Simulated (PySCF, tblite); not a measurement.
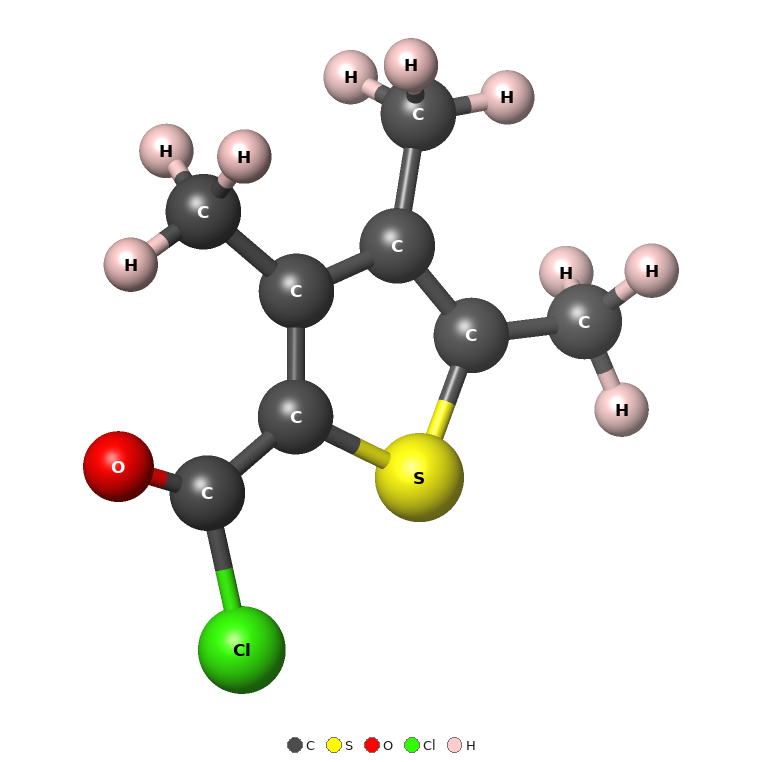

The picture shows a molecular structure as a ball-and-stick model.

The geometry was computed by an optimisation with GFN2-xTB. A GFN2-xTB frequency run at this geometry shows a minimum.

Question: What is the molecular formula?

Answer: C8H9ClOS, 20 atoms: 8 carbon, 9 hydrogen, 1 chlorine, 1 oxygen and 1 sulfur.

Question: Give a SMILES string for it.

Answer: Cc1sc(C(=O)Cl)c(C)c1C

Question: Does it have rings?

Answer: Independent rings (smallest set): 1 of 5 members, 1 of them aromatic.

Question: Count the bonded pairs by element.

Answer: 9 C–H, 7 C–C, 2 C–S, 1 C–O, 1 C–Cl.

Question: Name functional groups in it.

Answer: Among them: C–Cl bond.

More results for the same structure follow; atom numbers are the same in all pictures, views and colours differ.

Bond orders

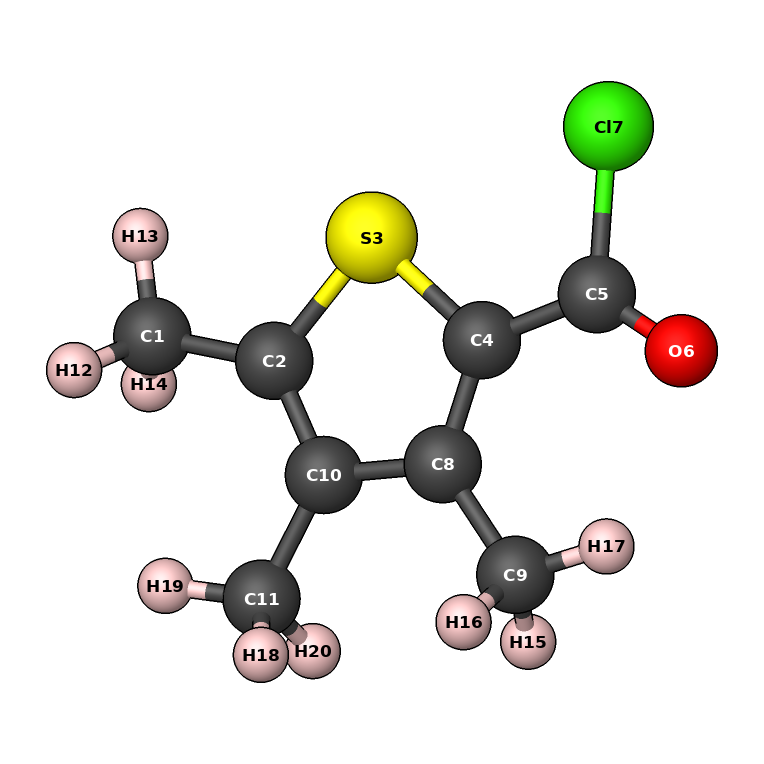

Every bond is drawn as one stick. A GFN2-xTB frequency run at this geometry shows a minimum. Level of theory: PBE0/pcSseg-1 (PySCF 2.14.0).

Question: Which bond between heavy atoms has the highest Mayer bond order?

Answer: C5–O6, 2.00, at a length of 1.194 Å.

Question: Which bond between heavy atoms has the lowest Mayer bond order?

Answer: C5–Cl7, 0.94, at 1.793 Å.

List the Mayer bond orders of C1–C2, C2–S3, C2–C10, S3–C4, C4–C5, C4–C8, C5–O6, C5–Cl7, C8–C9, C8–C10, C10–C11 (bonds between heavy atoms, one of each equivalent set).

| bond | Mayer order | length (Å) |
| --- | --- | --- |
| C1–C2 | 1.08 | 1.488 |
| C2–S3 | 1.20 | 1.721 |
| C2–C10 | 1.47 | 1.374 |
| S3–C4 | 1.11 | 1.738 |
| C4–C5 | 1.03 | 1.427 |
| C4–C8 | 1.41 | 1.388 |
| C5–O6 | 2.00 | 1.194 |
| C5–Cl7 | 0.94 | 1.793 |
| C8–C9 | 1.12 | 1.487 |
| C8–C10 | 1.31 | 1.414 |
| C10–C11 | 1.13 | 1.494 |

Electronic properties

A GFN2-xTB frequency run at this geometry shows a minimum. Method: PBE0/pcSseg-1, gas phase (PySCF 2.14.0).

Question: Estimate the dipole moment.

Answer: 5.61 D.

Question: Estimate the HOMO energy (Kohn–Sham orbital).

Answer: −7.11 eV.

Question: What is the LUMO energy (Kohn–Sham orbital)?

Answer: −2.00 eV.

NMR shielding

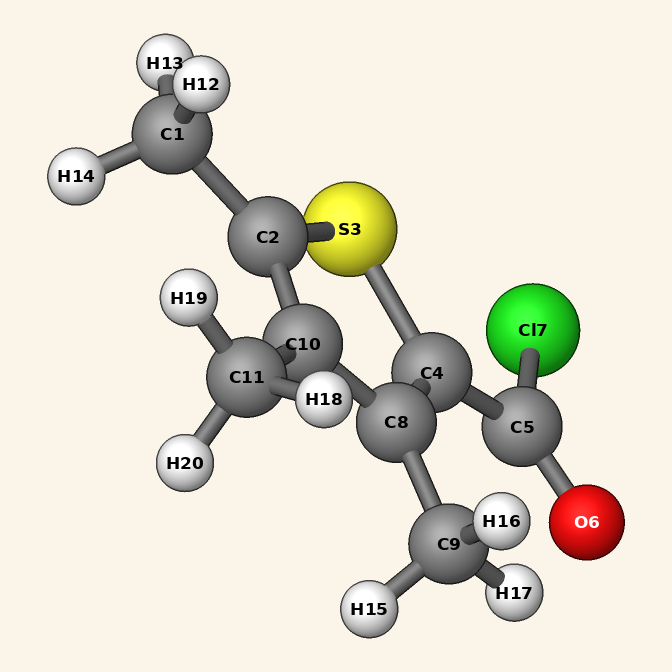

A GFN2-xTB frequency run at this geometry shows a minimum. Method: GIAO PBE0/pcSseg-1 NMR shielding, non-relativistic, gas phase (PySCF 2.14.0). Principal shieldings σ11 ≤ σ22 ≤ σ33, span Ω = σ33 − σ11, skew κ = 3(σiso − σ22)/Ω.

Give the shielding tensors of the Cl atoms.

```csv
atom,σ11,σ22,σ33,σiso,Ω,κ
Cl7,193.6,302.4,970.5,488.8,776.9,0.72
```

Shieldings and span in ppm.

Quadrupole coupling

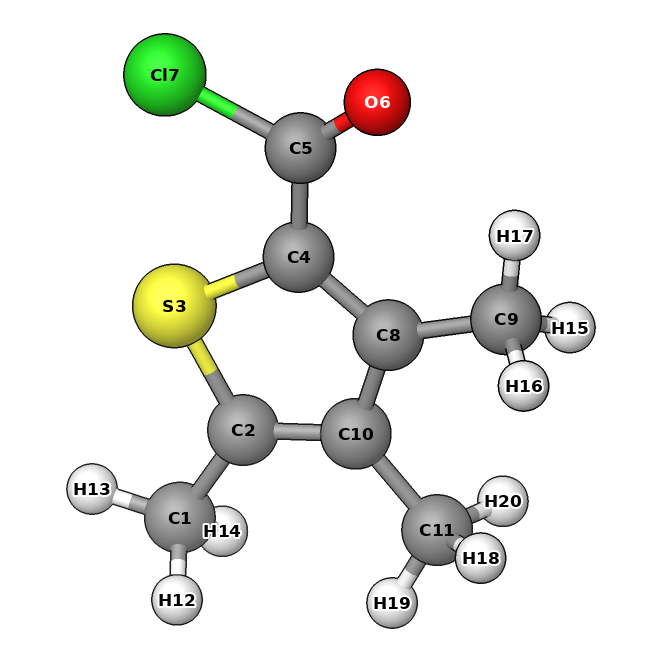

A GFN2-xTB frequency run at this geometry shows a minimum. Electric field gradients from the ground-state density, PBE0/pcSseg-1 (PySCF 2.14.0), non-relativistic apart from any core potentials.

Give the largest field-gradient component, the quadrupole coupling constant and the asymmetry for 33S at S3 (Q = −67.81 mb), 17O at O6 (Q = −25.6 mb), 35Cl at Cl7 (Q = −81.7 mb).

| atom | V_zz (a.u.) | e²qQ/h (MHz) | η |
| --- | --- | --- | --- |
| S3 | 1.856 | −29.6 | 0.66 |
| O6 | −1.445 | 8.69 | 0.19 |
| Cl7 | 3.215 | −61.7 | 0.19 |

Cost: one of the runs behind this, the PBE0/pcSseg-1 NMR shielding run (20 atoms in its input), took 62 s (wall time) on one thread (processor not recorded).
